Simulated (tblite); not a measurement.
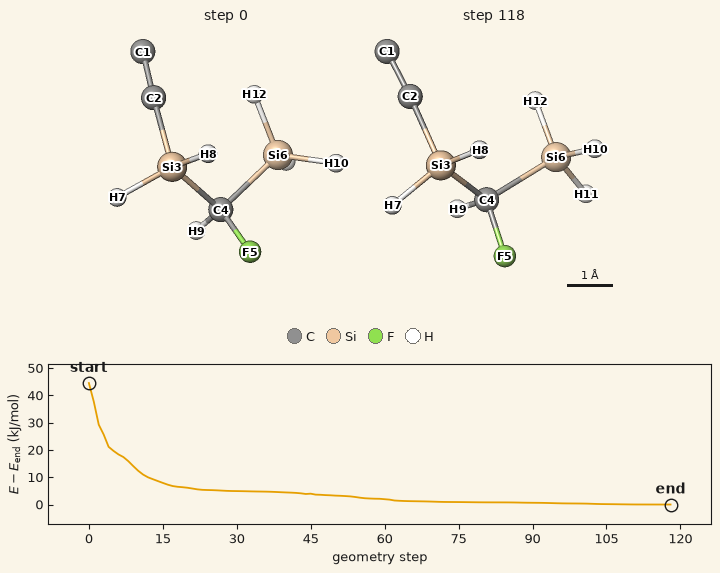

First and last geometry of a relaxation of C3H6FSi2 (multiplicity 2), with the history of the run. The picture is a ball-and-stick view, seen at a tilt.

Computed with GFN2-xTB geometry optimisation, gas phase in tblite. 

Question: What do the curves and the structures tell?

Answer: It converged. H11 moves most after the best rigid fit: 1.07 Å. Largest moves by element: H 1.07 Å, C 0.67 Å, F 0.56 Å, Si 0.26 Å. Among the contacts that change: Si3–Si6 2.966 → 3.292 Å, Si3–C4 1.858 → 1.927 Å, C4–Si6 1.873 → 1.922 Å, C2–Si3 1.824 → 1.866 Å. Bond angles that change, for instance: Si3–C4–Si6 105.3° → 117.6°, F5–C4–H9 111.8° → 104.8°, H11–Si6–H12 106.2° → 112.1°. Among other motions, groups turn about C4–Si6 by about 50°. After 118 geometry steps the energy has fallen by 44.5 kJ/mol.

Timing: the GFN2-xTB geometry optimisation behind this (12 atoms in its input) took 0.71 s of wall time on one thread of Arm Neoverse V1, with a peak memory of 0.18 GiB. The host was shared, so the time is rough.
